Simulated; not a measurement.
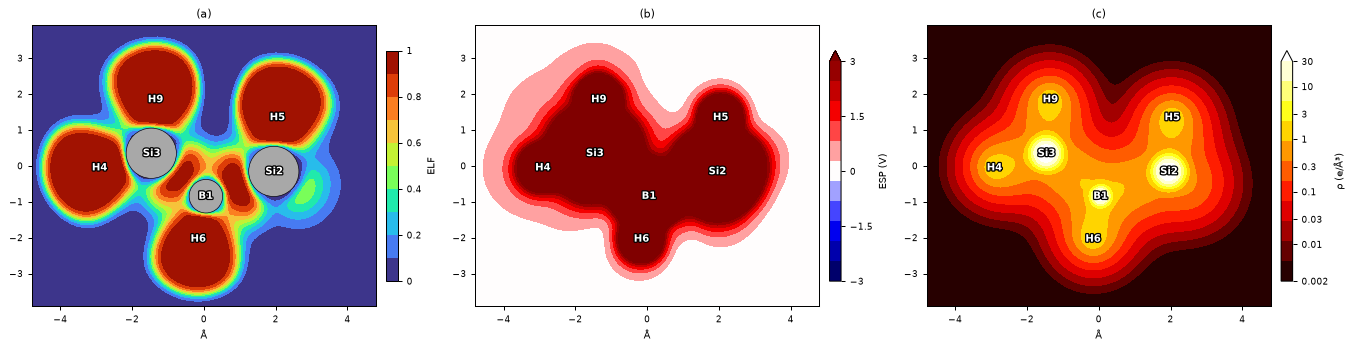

The picture shows: BH6Si2 (doublet). (a) electron localisation function; (b) molecular electrostatic potential; (c) electron density on the plane of atoms Si3, B1 and H6. Grey discs cover the atomic cores in the ELF map.

Geometry: BLYP-D3(BJ)/def2-SVP.

The calculation used an electronic-structure code, isolated molecule in a Gaussian basis; Kohn-Sham density functional theory, functional PBE0.

Input file:

```
crystal:
  periodic: [false, false, false]
  atoms:
    - {symbol: B, position_ang: [0.621220, -0.790075, 0.100203]}
    - {symbol: Si, position_ang: [0.374522, 0.990707, 1.006329]}
    - {symbol: Si, position_ang: [0.073785, -1.085621, -1.733129]}
    - {symbol: H, position_ang: [0.210674, -2.367291, -2.502519]}
    - {symbol: H, position_ang: [-0.262153, 2.032622, 0.126893]}
    - {symbol: H, position_ang: [1.123449, -1.719436, 0.696215]}
    - {symbol: H, position_ang: [1.699971, 1.540540, 1.470197]}
    - {symbol: H, position_ang: [-0.488938, 0.848258, 2.234512]}
    - {symbol: H, position_ang: [-0.560129, -0.035244, -2.594923]}
basis:
  gaussian:
    orbitals: def2-TZVPD
total_charge: 0
magnetization:
  spin_polarized: true
  initial_magnetization: 1
hamiltonian:
  xc: {name: PBE0}
output: {forces: true, orbitals: {seedname: orbitals}}
```

Launched as:

```sh
dft run input.yaml --threads 1 --pin off --max-ram 2610MiB --events-out events.jsonl --progress --plain --runs-dir runs
```

### Read the bonding off the picture.

The plane passes through B, Si and H nuclei.
Si–B (1.94 Å): ρ at the midpoint is about 0.84 e/Å³; the ELF peaks at about 0.95 between the atoms, as expected for a shared electron pair.
B–H (1.21 Å): ρ is about 1.2 e/Å³ halfway; the ELF climbs to about 1 towards the hydrogen, as it does in any bond to H: a covalent bond by its length.
Si–B (2.01 Å): ρ at the midpoint is about 0.78 e/Å³; the ELF peaks at about 1 between the atoms; a covalent bond.
Si–H (1.50 Å): ρ is about 0.8 e/Å³ halfway; the ELF climbs to about 1 towards the hydrogen.
The potential has no marked negative region in this plane.

Time and hardware: the run behind this (9 atoms in its input) needed 11 s (wall time) on one thread of Intel Xeon Platinum 8259CL (Skylake/Cascade Lake). The host was shared, so the time is rough. The program was a development build.
